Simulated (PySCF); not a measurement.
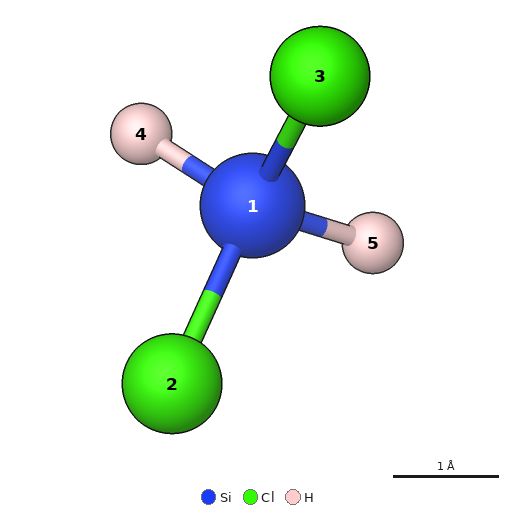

The geometry was computed by an optimisation with PBE0-D4/def2-TZVP. No frequency run is at hand to confirm it as a minimum.

Which atoms are bonded, and how long are the bonds?

```
   bond  length (Å)
Si1–Cl2       2.040
Si1–Cl3       2.040
 Si1–H4       1.475
 Si1–H5       1.475
```

Run time: a run of the PBE0-D4/def2-TZVP relaxation behind this (5 atoms in its input) took 15 s of wall time on 4 threads of Arm Neoverse V2. The host was shared with other jobs, which can slow a run.
